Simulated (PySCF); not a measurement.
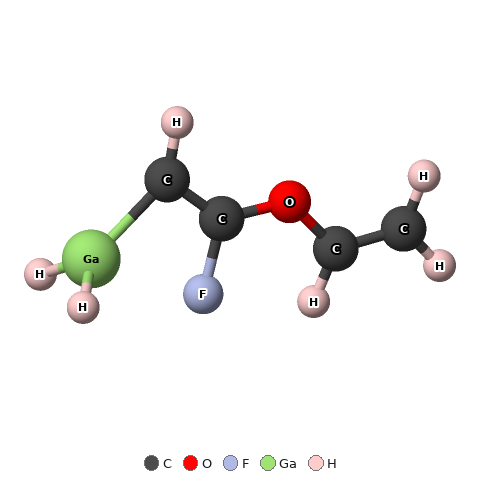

Structure of C₄H₆FGaO, SMILES C=CO/C(F)=[CH]/[GaH2], singlet.

Vertical TDDFT excitations, B3LYP/def2-SVPD in PySCF, at a GFN2-xTB geometry (no frequency check), gas phase.

What does its absorption spectrum look like?

The lowest singlet lies at 4.52 eV (274 nm, f = 0.000); the brightest of the first 8 is S2 at 5.68 eV (218 nm), f = 0.494, mainly HOMO → LUMO+1 (94 %). No singlet lies below 3.1 eV (beyond 400 nm), so at this level no vertical transition falls in the visible.


| state | E (eV) | λ (nm) | f | main character |
| --- | --- | --- | --- | --- |
| S1 | 4.52 | 274 | 0.000 | HOMO → LUMO (98 %) |
| S2 | 5.68 | 218 | 0.494 | HOMO → LUMO+1 (94 %) |
| S3 | 5.87 | 211 | 0.016 | HOMO−1 → LUMO (46 %) |
| S4 | 5.93 | 209 | 0.015 | HOMO → LUMO+2 (47 %) |
| S5 | 6.20 | 200 | 0.008 | HOMO−2 → LUMO (94 %) |
| S6 | 6.38 | 194 | 0.039 | HOMO → LUMO+4 (90 %) |
| S7 | 6.45 | 192 | 0.120 | HOMO → LUMO+3 (79 %) |
| S8 | 6.52 | 190 | 0.004 | HOMO−3 → LUMO (83 %) |

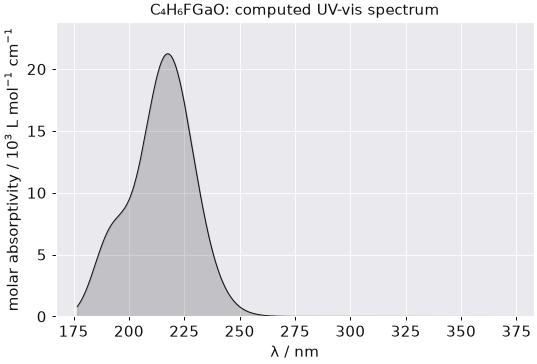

The lowest 8 singlet states are shown; each is broadened by a Gaussian of 1/e half-width 0.40 eV.

Caveats: the tight-binding geometry is rougher than a DFT one and adds to the error; one conformer of a flexible molecule; core orbitals are frozen in the response.

The TDDFT B3LYP/def2-SVPD run behind this (13 atoms in its input) took 66 s of wall time on one thread of Arm Neoverse N1, with a peak memory of 0.89 GiB. The host was shared, so the time is rough.
